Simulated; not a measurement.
# Zr2WS4: a trial structure relaxed

The task: take a trial cell of Zr2WS4 to zero force and stress.

Method: DFT PBE, scalar-relativistic, plane waves, PAW.

2 further runs of the same task are left out: 1 that didn't finish, 1 set aside as unsound or not needed.

## (1) The starting structure

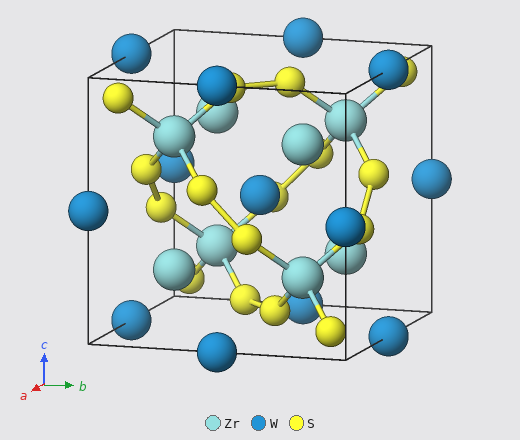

The starting structure, seen slightly off an axis (zirconium light teal, tungsten blue, sulfur yellow). The cell drawn here is the conventional one.

As a file:

```cif
data_structure
_symmetry_space_group_name_H-M 'P 1'
_symmetry_Int_Tables_number 1
_cell_length_a 6.1193
_cell_length_b 6.1193
_cell_length_c 6.1193
_cell_angle_alpha 60.000
_cell_angle_beta 60.000
_cell_angle_gamma 60.000
_cell_volume 162.02
loop_
_atom_site_label
_atom_site_type_symbol
_atom_site_fract_x
_atom_site_fract_y
_atom_site_fract_z
_atom_site_occupancy
Zr1 Zr 0.75000 0.75000 0.75000 1
Zr2 Zr 0.25000 0.25000 0.25000 1
W1 W 0.50000 0.50000 0.50000 1
S1 S 0.91320 0.91320 0.91320 1
S2 S 0.91320 0.91320 0.26040 1
S3 S 0.91320 0.26040 0.91320 1
S4 S 0.26040 0.91320 0.91320 1
```

The cell is invented: random cell by space group and Wyckoff sites (F-43m, No. 216). The dimensions are guesses.

## (2) A first look at the guess

Contents of input.yaml:

```yaml
crystal:
  lattice:
    - [0.0, 4.32697007, 4.32697007]
    - [4.32697007, 0.0, 4.32697007]
    - [4.32697007, 4.32697007, 0.0]
  atoms:
    - { symbol: Zr, position: [0.75, 0.75, 0.75] }
    - { symbol: Zr, position: [0.25, 0.25, 0.25] }
    - { symbol: W, position: [0.5, 0.5, 0.5] }
    - { symbol: S, position: [0.91319917, 0.91319917, 0.91319917] }
    - { symbol: S, position: [0.91319917, 0.91319917, 0.2604025] }
    - { symbol: S, position: [0.91319917, 0.2604025, 0.91319917] }
    - { symbol: S, position: [0.2604025, 0.91319917, 0.91319917] }
basis:
  ecutwfc: 420
kpoints:
  mp_grid: { grid: [4, 4, 4] }
hamiltonian:
  xc: pbe
scf:
  occupations: { method: gaussian, width: 0.1 }
  lower_state_search: "off"
output:
  forces: true
  stress: true
  eigenvalues: true
```

The run is started by

```console
$ dft run input.yaml --threads 1 --pin off --max-ram 2560MiB --backend cpu --events-out ev --progress --plain --runs-dir out
```

What it wrote, cut to the lines that bear on the results:

```text
Warning: RAYON_NUM_THREADS=1 ignored (pool sized by the plan → 1); use --threads N
[...]
Pseudopotentials: kind: paw
Pseudopotential: Zr, paw, valence charge 12, recommended cutoff 420 eV (normal), Zr.paw
Pseudopotential: W, paw, valence charge 14, recommended cutoff 420 eV (normal), W.paw
Pseudopotential: S, paw, valence charge 6, recommended cutoff 420 eV (normal), S.paw
Functional definition: PBE
[...]
Crystal: 7 atoms, lattice volume = 162.025 Å³
Basis set: ecut = 420 eV, 3143 PW (Γ), exchange–correlation on 90×90×90 points (8 copies of the dense FFT grid, shifted against one another)
Bands: 38, of which v1, the nominal top of the filled ones, is band 31 counted from 1 (30 counted from 0)
Symmetry: 24 space group operations
[...]
Free energy (F): -22348.754195 eV
[...]
E sigma→0 (E₀):  -22348.721083 eV
Entropy (-TS):   -0.066223 eV (-9.460 meV/atom)
Fermi energy:    9.526904 eV
[...]
--- Forces (eV/Å), atoms counted from 1 ---
  atom   1  Zr     0.00000000    -0.00000000     0.00000000
  atom   2  Zr     0.00000000    -0.00000000     0.00000000
  atom   3  W      0.00000000    -0.00000000     0.00000000
  atom   4  S     -3.98637086    -3.98637086    -3.98637086
  atom   5  S      3.98637086     3.98637086    -3.98637086
  atom   6  S      3.98637086    -3.98637086     3.98637086
  atom   7  S     -3.98637086     3.98637086     3.98637086
[...]
--- Stress (GPa, compression-positive) ---
        1.523877      -0.000000       0.000000
        0.000000       1.523877      -0.000000
        0.000000      -0.000000       1.523877
  P = ⅓ Tr σ = 1.5239 GPa (15.239 kbar)
--- Band table (eV; the first three rows and the last of 8) ---
[...]
```

It took 3.8 s on 1 thread of Intel Xeon Platinum 8488C (Sapphire Rapids), shared host; peak memory 0.46 GiB.

From the probe: pressure 1.5 GPa, largest force 6.90 eV/Å, gap on this mesh none (metal). A guess like this is first relaxed loosely on the coarse mesh.

(Part 1 of 3 ends here.)
